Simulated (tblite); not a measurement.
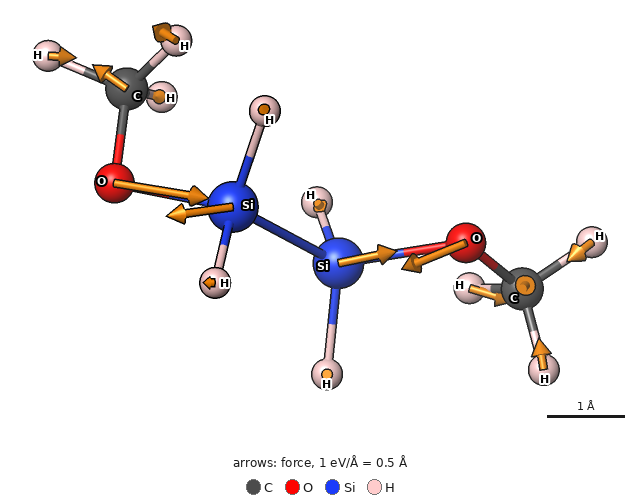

Starting geometry of C2H10O2Si2 with the computed forces as orange arrows. A ball-and-stick model, seen from a free direction.

Computed with tblite 0.8.0, GFN2-xTB geometry optimisation, gas phase. 

Question: Is this structure relaxed? If not, where do the atoms go?

Answer: It isn't relaxed: the largest force vector, on an O atom, is 2.73 eV/Å. The final displacements have little in common with the starting forces (cosine between the two patterns 0.28). The energy falls by 115.5 kJ/mol in 145 geometry steps. An H atom moves most after the best rigid fit: 1.58 Å. Largest moves by element: H 1.58 Å, O 0.62 Å, Si 0.47 Å, C 0.46 Å. Some distances before and after: O–Si 1.746 → 1.630 Å, O–Si 1.726 → 1.624 Å, Si–Si 2.217 → 2.288 Å, C–H 1.117 → 1.091 Å. Among the angles between lasting bonds that change: C–O–Si 104.8° → 128.8°, Si–O–C 105.5° → 127.1°, H–Si–H 113.3° → 101.2°. Among other motions, groups turn about C–O by about 45°, C–O by about 35°, Si–Si by about 25°.

The GFN2-xTB geometry optimisation behind this (16 atoms in its input) took 0.98 s of wall time on one thread of Arm Neoverse V1, with a peak memory of 0.18 GiB. The host was shared with other jobs.
